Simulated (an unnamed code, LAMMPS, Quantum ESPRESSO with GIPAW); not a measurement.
# What 31P, 43Ca and 17O NMR sees in a model phosphosilicate glass

The model is a phosphosilicate glass of 33 atoms, P4Si3Ca2Na4O20, relaxed by DFT.

```
P Si Ca Na O
1.0
     8.49392    0.13496   -0.16185
     0.13496    7.08846   -0.05261
    -0.16185   -0.05261    7.79994
P Si Ca Na O
4 3 2 4 20
Direct
  0.68149 0.91198 0.88638
  0.51395 0.37241 0.54011
  0.91391 0.84918 0.16915
  0.31988 0.03313 0.48998
  0.33578 0.87522 0.84882
  0.10022 0.17149 0.98843
  0.97269 0.43678 0.25059
  0.90971 0.11511 0.55697
  0.74912 0.40961 0.87507
  0.60887 0.76862 0.46318
  0.16359 0.48134 0.67858
  0.30302 0.60792 0.16302
  0.61569 0.18829 0.23017
  0.14530 0.00557 0.47722
  0.02066 0.99394 0.09246
  0.99192 0.24678 0.82732
  0.41743 0.98037 0.33795
  0.79932 0.77896 0.01359
  0.65515 0.23204 0.53466
  0.67866 0.11497 0.94620
  0.52022 0.82479 0.93412
  0.99044 0.39863 0.45078
  0.35044 0.24925 0.55376
  0.27160 0.08238 0.92869
  0.39005 0.91188 0.64841
  0.22811 0.70532 0.88195
  0.52295 0.49138 0.70464
  0.81628 0.92783 0.31237
  0.12338 0.33626 0.13839
  0.48559 0.48467 0.37507
  0.80797 0.40291 0.15208
  0.01890 0.67311 0.21761
  0.74231 0.86492 0.71159
```

Atoms are numbered through the whole cell, in this order.

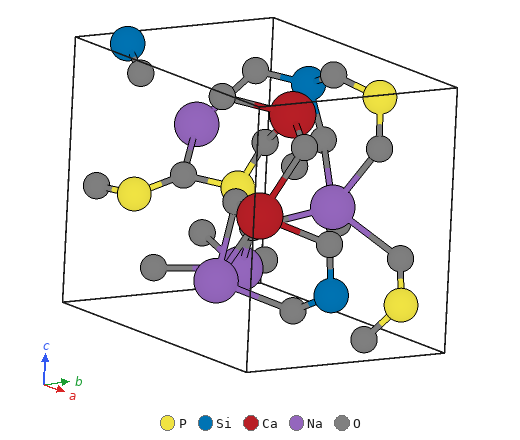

The relaxed model (phosphorus yellow, silicon blue, calcium red, sodium purple, oxygen grey). Bonds to atoms that aren't drawn are left out. Some periodic images of atoms are drawn too.

| atom | surroundings | further | mean bond (Å) | bridge angle (°) |
| --- | --- | --- | --- | --- |
| P1 | Q2 | next 1 P, 1 Si | 1.564 | 128 |
| P2 | Q1 | next 1 P | 1.566 | 128 |
| P3 | Q3 | next 1 P, 2 Si | 1.551 | 142 |
| P4 | Q2 | next 1 P, 1 Si | 1.560 | 132 |
| Ca8 | Ca[6] | - | 2.384 | - |
| Ca9 | Ca[5] | - | 2.411 | - |
| O14 | non-bridging P-O | near 1 Ca | 1.502 | - |
| O15 | bridging P-O-Si | - | 1.610 | 167 |
| O16 | non-bridging Si-O | near 2 Ca, 1 Na | 1.614 | - |
| O17 | non-bridging P-O | near 2 Na | 1.509 | - |
| O18 | bridging P-O-P | near 1 Ca | 1.635 | 127 |
| O19 | non-bridging P-O | near 1 Ca, 1 Na | 1.533 | - |
| O20 | non-bridging P-O | near 1 Ca, 1 Na | 1.506 | - |
| O21 | bridging P-O-Si | - | 1.644 | 128 |
| O22 | non-bridging Si-O | near 1 Ca, 1 Na | 1.589 | - |
| O23 | bridging P-O-P | near 1 Na | 1.652 | 128 |
| O24 | bridging Si-O-Si | - | 1.659 | 135 |
| O25 | bridging P-O-Si | near 1 Na | 1.637 | 135 |
| O26 | non-bridging Si-O | near 2 Na | 1.568 | - |
| O27 | non-bridging P-O | near 1 Ca, 1 Na | 1.526 | - |
| O28 | non-bridging P-O | near 1 Ca, 2 Na | 1.507 | - |
| O29 | bridging Si-O-Si | near 1 Na | 1.681 | 124 |
| O30 | non-bridging P-O | near 3 Na | 1.530 | - |
| O31 | non-bridging Si-O | near 1 Ca, 1 Na | 1.594 | - |
| O32 | bridging P-O-Si | near 1 Na | 1.655 | 132 |
| O33 | non-bridging P-O | near 1 Ca, 1 Na | 1.506 | - |

Estimate the calculated NMR parameters of the sites listed (PBE; shieldings by GIPAW, field gradients by a separate PAW run).

Shifts follow from reference lines fitted to measured solids with this functional and these files. 31P: δ = (280.8 − σ) / 1.327, zero at 85 % H3PO4, fitted to 6 measured sites in AlPO4, BPO4, CaHPO4·2H2O, GaPO4, Li3PO4 and NH4H2PO4, with a scatter of 0.93 ppm (standard error over the points kept). Those crystals were relaxed in atoms and cell by the unnamed code on the PAW set used for this model (soft_1). The σ that goes into the line is σ_iso plus the shape term of a spherical sample, 7.2 ppm here. No line is used for 43Ca: fewer than four measured compounds were at hand. Of the shifts, some of 31P (fitted from -29.55 to 10.8 ppm) lie beyond the fitted range, where the error can exceed the scatter.

σ_iso holds no macroscopic shape term. C_Q is for 43Ca and 17O.

```csv
atom,σ_iso (ppm),span (ppm),δ_iso (ppm),C_Q (MHz),η_Q
P1,292.1,228.3,-14.0,-,-
P2,278.2,168.4,-3.5,-,-
P3,313.6,173.5,-30.2,-,-
P4,296.9,229.4,-17.6,-,-
Ca8,1093,41,-,3.26,0.53
Ca9,1097,179,-,5.83,0.26
O14,122.1,135.3,-,-5.49,0.12
O15,167.2,91.6,-,-8.68,0.10
O16,135.9,94.8,-,-3.60,0.16
O17,171.9,84.7,-,-5.35,0.16
O18,109.9,100.4,-,-8.17,0.70
O19,125.2,122.1,-,-5.41,0.22
O20,127.5,106.5,-,-5.50,0.23
O21,143.5,99.7,-,-7.30,0.50
O22,160.3,119.2,-,-3.28,0.46
O23,113.1,106.2,-,-8.30,0.60
O24,197.7,73.7,-,-6.22,0.30
O25,143.3,105.8,-,-7.11,0.34
O26,211.2,70.1,-,-2.98,0.80
O27,112.1,58.9,-,-5.07,0.23
O28,147.3,86.0,-,-5.49,0.05
O29,188.9,62.3,-,-5.60,0.63
O30,159.1,89.8,-,-5.45,0.14
O31,118.1,149.1,-,-3.23,0.10
O32,156.0,91.5,-,-7.45,0.45
O33,145.4,73.7,-,-5.56,0.23
```

The mean 31P shift falls with the number of bridging anions, by 12 to 14 ppm per bridge from Q1 to Q3, the order on which Qn assignments rest, though with so few atoms angles weigh in as well. Non-bridging oxygens have smaller couplings than bridging ones (mean P_Q 4.8 against 7.6 MHz), as their bonds to the modifiers are more ionic. A cell this small, quenched at 20 K/ps, samples local units but gives no reliable shares of them. Strain and the lack of motion tend to raise the couplings of tetrahedral and modifier sites above measured ones. In tests on four oxide crystals this set-up gave field gradients 4 to 9 % above those of a second PAW code at oxygen, and 6 % below at Al in corundum. Semilocal functionals place the empty d states of Ca too low, which deshields neighbouring O and F too much. The k mesh (2×2×2, shifted) is coarse and was not converged for this cell.

Wall times in the study that this comes from, which may hold more runs than are used here (PBE, Na4Ca2Si3P4O20, 33 atoms, k-mesh 2×2×2), on shared hosts:

| program | run | cutoff | hardware | wall time |
| --- | --- | --- | --- | --- |
| unnamed code | SCF and fields at the nuclei | 420 eV | 4 threads of Intel Xeon 6975P-C (Granite Rapids) | 7.8 s |

Each time is that of one step. Some steps read the files of earlier runs, which need not all be listed here.

[Logs are printed without paths, hosts, clocks, repeated set-up lines and the standing remarks that a program may print on its own settings, such as how far it seeks lower states.]

[Hosts, paths, dates, database ids (printed as entryN), source tags and the programs' standing remarks are cut or masked in the printed files.]

[Where a shifted k mesh is named, it is that of the shielding runs; field gradients and relaxations by the unnamed code can have run on the unshifted mesh.]

[This study's Quantum ESPRESSO runs used a patched development version (8.0dev).]
